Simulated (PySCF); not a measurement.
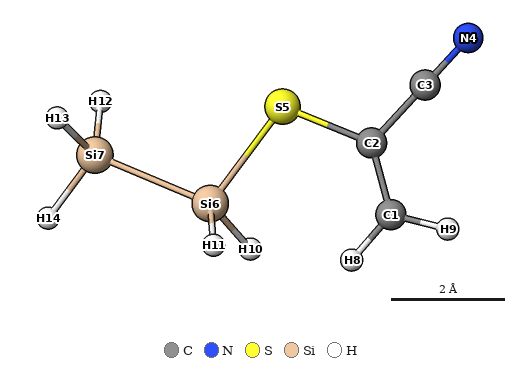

The input geometry (ball-and-stick view, seen at a tilt; atoms are numbered from 1 in the order of the input). Bond lengths as drawn: C–C 1.33 to 1.42 Å, C–H 1.08 Å, C–N 1.15 Å, C–S 1.77 Å, H–Si 1.46 to 1.47 Å, Si–Si 2.31 Å and S–Si 2.18 Å.

# Run report: C₃H₇NSSi₂, NMR shielding calculation

C₃H₇NSSi₂, SMILES C=C(C#N)S[SiH2][SiH3], computed with GIAO BHandHLYP/pcSseg-1 NMR shielding, non-relativistic, gas phase (PySCF 2.14.0).

The geometry comes from this level: GFN2-xTB. Figures and captions count atoms from 1; the log counts them from 0 in places.

### Input
```
{"job": {"kind": "nmr", "xc": "BHandHLYP", "basis": "pcSseg-1", "pop": false}, "charge": 0, "multiplicity": 1}
C     -2.055233     0.206002    -1.366478
C     -1.331036     1.222492    -0.896914
C     -1.733316     2.560398    -1.124172
N     -2.055564     3.644890    -1.304124
S      0.167676     1.144293     0.033906
Si     0.564035    -0.971798     0.359082
Si     2.495896    -1.053376     1.625985
H     -1.778041    -0.821580    -1.213394
H     -2.956612     0.398775    -1.923720
H     -0.666240    -1.481175     0.971013
H      0.624677    -1.549299    -0.986831
H      2.424061    -0.208562     2.818142
H      3.673264    -0.654318     0.853770
H      2.679116    -2.442021     2.052276
```

The first line tells a small driver script what to run in PySCF; the rest is the geometry in Å.

Run as:
```bash
OMP_NUM_THREADS=1 python <driver script> task.json out
```

### What the program printed
```
coarse grid: 13536 points
cycle   1  E = -1150.1428892747  dE =  8.079e-01  |g| = 4.979e-01  |ddm| = 3.585e+00
cycle   2  E = -1150.0829077684  dE =  5.998e-02  |g| = 7.809e-01  |ddm| = 1.104e+00
cycle   3  E = -1150.2146208876  dE = -1.317e-01  |g| = 7.710e-02  |ddm| = 6.830e-01
cycle   4  E = -1150.2160820786  dE = -1.461e-03  |g| = 3.710e-02  |ddm| = 1.512e-01
cycle   5  E = -1150.2164462459  dE = -3.642e-04  |g| = 4.240e-03  |ddm| = 5.255e-02
cycle   6  E = -1150.2164509487  dE = -4.703e-06  |g| = 1.446e-03  |ddm| = 6.911e-03
final grid: 117824 points
cycle   7  E = -1150.2474008229  dE = -9.348e-06  |g| = 2.235e-03  |ddm| = 1.337e-02
cycle   8  E = -1150.2474007551  dE =  6.780e-08  |g| = 2.366e-03  |ddm| = 3.669e-03
cycle   9  E = -1150.2474019716  dE = -1.217e-06  |g| = 5.811e-04  |ddm| = 2.138e-03
cycle  10  E = -1150.2474020402  dE = -6.859e-08  |g| = 1.880e-04  |ddm| = 5.456e-04
cycle  11  E = -1150.2474020468  dE = -6.620e-09  |g| = 6.526e-05  |ddm| = 2.005e-04
cycle  12  E = -1150.2474020482  dE = -1.351e-09  |g| = 1.086e-05  |ddm| = 9.485e-05
cycle  13  E = -1150.2474020482  dE = -5.116e-11  |g| = 3.744e-06  |ddm| = 2.109e-05
```

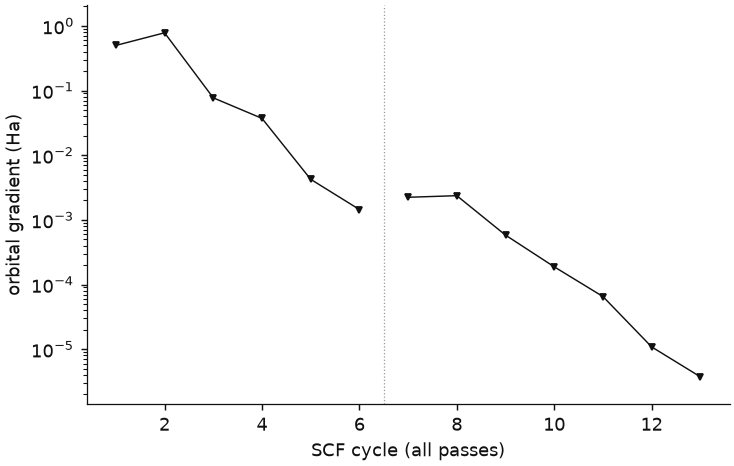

Convergence of the self-consistent field: orbital gradient against the SCF cycle. The dotted line marks the change from a coarse to the final integration grid. The first 6 cycles use a coarse grid, the final grid takes over at cycle 7, and the field converges after 13 cycles in all.

```
converged SCF energy = -1150.2474020482

GIAO shielding tensors (ppm)
atom      isotropic    diamagn.    paramagn.     s11        s22        s33       span
  0 C       50.190     252.650    -202.461    -72.797     60.162    163.204    236.001
  1 C       56.754     257.492    -200.737    -63.357     81.171    152.449    215.806
  2 C       64.801     258.286    -193.485    -61.949    -48.414    304.767    366.717
  3 N      -54.500     339.513    -394.013   -203.559   -191.079    231.137    434.696
  4 S      574.032    1060.282    -486.250    343.872    502.948    875.276    531.404
  5 Si     414.569     880.225    -465.656    393.604    397.169    452.934     59.331
  6 Si     466.358     878.160    -411.801    452.933    472.431    473.711     20.779
  7 H       26.120      32.213      -6.093     23.010     23.853     31.496      8.486
  8 H       25.554      27.605      -2.051     22.337     24.052     30.271      7.935
  9 H       27.518      30.788      -3.271     23.592     26.100     32.861      9.268
 10 H       27.470      30.679      -3.209     23.545     26.019     32.844      9.299
 11 H       28.316      28.766      -0.449     24.550     26.666     33.733      9.183
 12 H       28.310      28.609      -0.299     24.722     26.286     33.921      9.199
 13 H       28.398      28.099       0.300     24.857     25.914     34.423      9.566
```

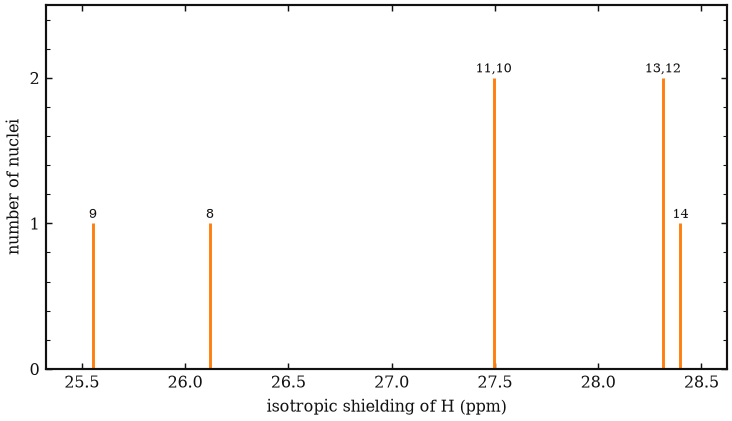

Isotropic shieldings of the hydrogen nuclei in this fixed geometry, labelled by atom number; shielding grows to the right, so chemical shift grows to the left. The least shielded is H9 (25.6 ppm), the most shielded H14 (28.4 ppm).

### Key numbers

```csv
quantity,value
outcome,converged
total energy,−1150.247402 hartree
HOMO,−8.12 eV
LUMO,−0.47 eV
dipole moment,5.67 D
"isotropic shielding, C",50.2 to 64.8 ppm
"isotropic shielding, N",−54.5 ppm
"isotropic shielding, S",574.0 ppm
"isotropic shielding, Si",414.6 to 466.4 ppm
"isotropic shielding, H",25.6 to 28.4 ppm
hardware,"1 CPU thread, shared host"
wall time,20 s
peak memory,0.83 GiB
```

Hardware used: one thread of Arm Neoverse V1. The machine was shared with other jobs.
